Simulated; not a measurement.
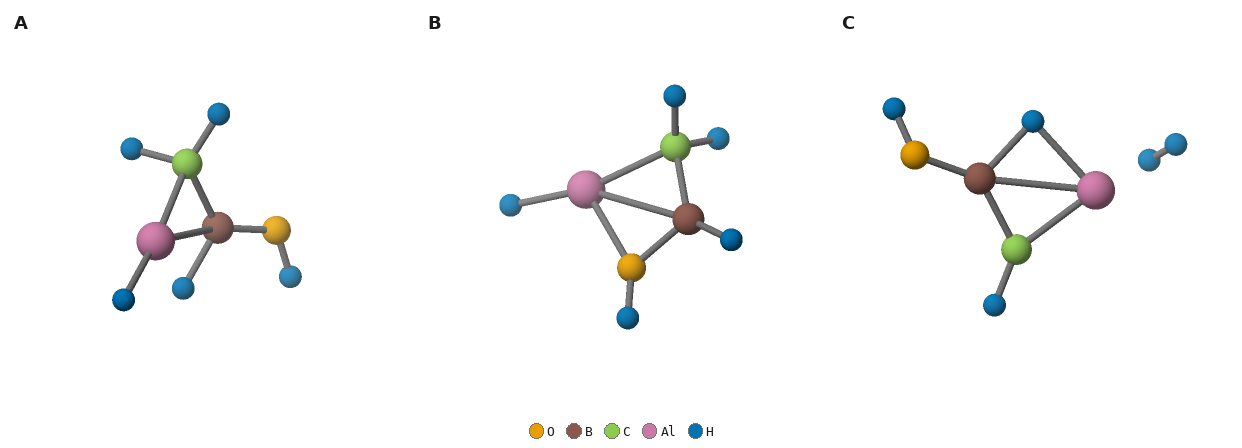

3 stationary structures of one formula. The species has charge +1 and is a spin singlet. Geometries: PBE-D4/def2-SVP. Electronic energies: PBE-D4/def2-SVP, without zero-point energy. No frequency run is at hand to confirm each as a minimum. Each is one conformer, not always the lowest.

> Which is lowest in energy, and by how much?

B is lowest; A lies 0.776 eV above it, C lies 3.488 eV above it.

Cost: 3 timed runs behind this (inputs of 9 atoms) took 16 to 49 s of wall time each, on 2 threads of Arm Neoverse V2. The hosts were shared, and the program was a development build.
